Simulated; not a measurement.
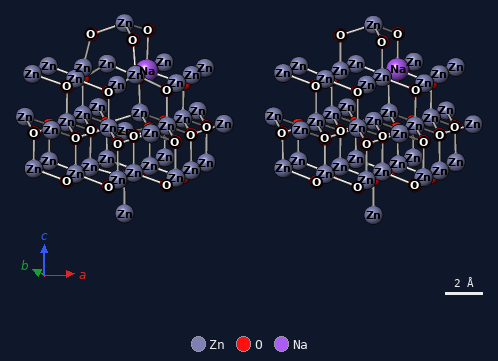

Two geometries of a defect cell of composition Zn₄₇O₄₇Na (cell charge +1), drawn at one scale. One is the start of a relaxation, the other its converged end. A ball-and-stick model of the atoms within 5.8 Å of the atom that moves most (axes of the cell of the calculation (origin shifted)), seen slightly off an axis.

These are results of an electronic-structure code, DFT, PBEsol, PAW, plane waves, not measurements. Set-up: plane-wave cutoff 420 eV; k-point mesh 1 × 1 × 1; mesh shifted by (0.25, 0.25, 0.25); collinear spin; atoms relaxed in a fixed cell; force threshold 0.03 eV/Å; at most 80 steps.

Q: Which one is relaxed?

A: The left one is the relaxed one. The atom that moves furthest is a Zn atom (0.56 Å along −c). By element the largest moves are Zn 0.56 Å, O 0.20 Å, Na 0.14 Å. The cell stays as it was. Near-neighbour distances that change, for instance: Na–O 1.958 → 2.206 Å, Na–O 1.960 → 2.170 Å, Na–O 2.008 → 2.170 Å, O–Zn 2.002 → 1.886 Å. Bond angles that change, for instance: Zn–O–Zn 111.0° → 93.0°, Zn–O–Zn 109.4° → 92.7°, Zn–O–Zn 107.4° → 92.6°. Over 5 geometry steps the energy falls by 2.389 eV per cell of the calculation. Largest force component: 2.1 eV/Å at the start, 0.0089 eV/Å at the end. The program noted that the starting moments weren't kept.

Limits of the set-up: the cell is charged, on a uniform background, and energies carry no finite-size correction.

The PBEsol relaxation behind this (95 atoms in its input) took 7.9 s on one NVIDIA GB200 GPU, with 8 threads of Arm Neoverse V2. Launch command: `dft run in.yaml --threads 8 --pin off --max-ram 118750MiB --runs-dir r --events-out ev --progress --plain --backend cuda --devices 0, --max-vram 170GiB`. The host was shared, and the program was a development build.
